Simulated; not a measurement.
**CH4AlClSi (charge +1, doublet): density, localisation and related maps**

```yaml
atoms:
  - { symbol: C, position_ang: [1.7365, 1.8428, 1.2059] }
  - { symbol: Al, position_ang: [-1.5546, 3.3921, 1.6157] }
  - { symbol: Cl, position_ang: [-3.1745, 4.4863, 1.0357] }
  - { symbol: Si, position_ang: [0.0483, 1.6396, 1.9577] }
  - { symbol: H, position_ang: [1.6984, 2.1703, 0.1578] }
  - { symbol: H, position_ang: [2.3319, 2.5577, 1.7980] }
  - { symbol: H, position_ang: [2.2413, 0.8629, 1.2503] }
  - { symbol: H, position_ang: [-0.0306, 1.2186, 3.3853] }
```

Geometry: PBE0-D3(BJ)/def2-SVP.

The calculation used an electronic-structure code, isolated molecule in a Gaussian basis; Kohn-Sham density functional theory, functional PBE0.

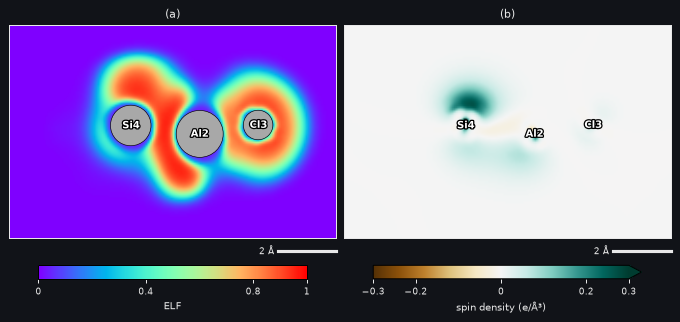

Figure 1. (a) electron localisation function; (b) spin density on the plane of atoms Cl3, Al2 and Si4. Grey discs cover the atomic cores in the ELF map.

Q: Read the bonding off the picture.

A: Atoms in the plane: Al, Cl and Si.
Al–Cl (2.04 Å): the ELF peaks at about 0.85 in the valence shell of Cl, 0.9 Å from its nucleus, and is about 0.80 at the midpoint.
Al–Si (2.40 Å): the ELF peaks at about 0.95 between the atoms, as expected for a shared electron pair.
The ELF also peaks beside Cl3 and Si4, away from the bonds: non-bonding electrons, paired or unpaired.
The unpaired spin (1 electron) lies mostly on Si4 (about 0.6) and Al2 (about 0.2), in electrons by Hirshfeld's partition.

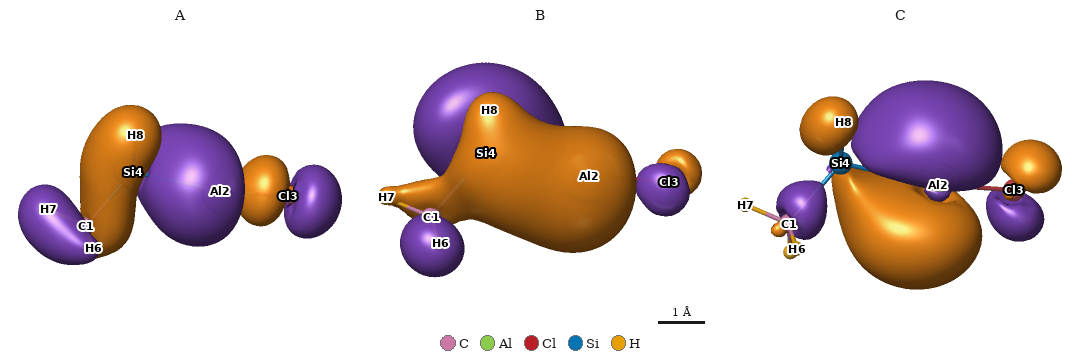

Figure 2. Three frontier orbitals at ±0.08 Å⁻³ᐟ² (orange and purple are the two phases), in no order.

Q: Order the three orbitals by energy and name them. All are α orbitals.

A: A is the HOMO−1 (α) (−14.18 eV). It lies mainly on Si4 (about 30 %), Al2 (about 30 %), Cl3 (about 15 %), C1 (about 15 %) and H8 (about 5 %). B is the HOMO (α) (−11.38 eV). Its weight (Hirshfeld) is mainly on Si4 (about 60 %) and Al2 (about 25 %). C is the LUMO (α) (−7.15 eV). Its weight (Hirshfeld) is mainly on Al2 (about 65 %), Si4 (about 20 %) and Cl3 (about 10 %).

Q: What is the gap between the highest occupied and lowest empty α orbitals?

A: 4.23 eV between the orbital energies.

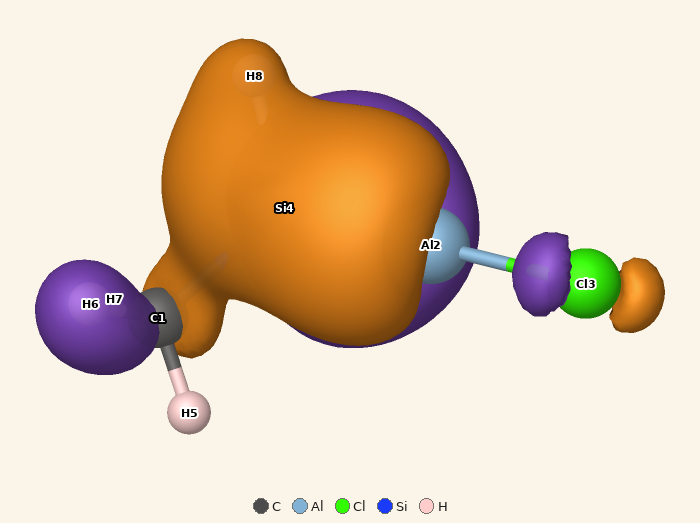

Figure 3. The HOMO (α) at ±0.1 Å⁻³ᐟ² (orange and purple are the two phases), seen at a tilt.

Q: Where does this orbital lie, and at what energy?

A: Its weight (Hirshfeld) is mainly on Si4 (about 60 %) and Al2 (about 25 %). Its energy is −11.38 eV.

Run time: the run behind this (8 atoms in its input) needed 11 s of wall time on 2 threads of Arm Neoverse V2. Command: `dft run input.yaml --threads 2 --pin off --max-ram 4350MiB --events-out events.jsonl --progress --plain --runs-dir runs`. The host was shared, and the program was a development build.
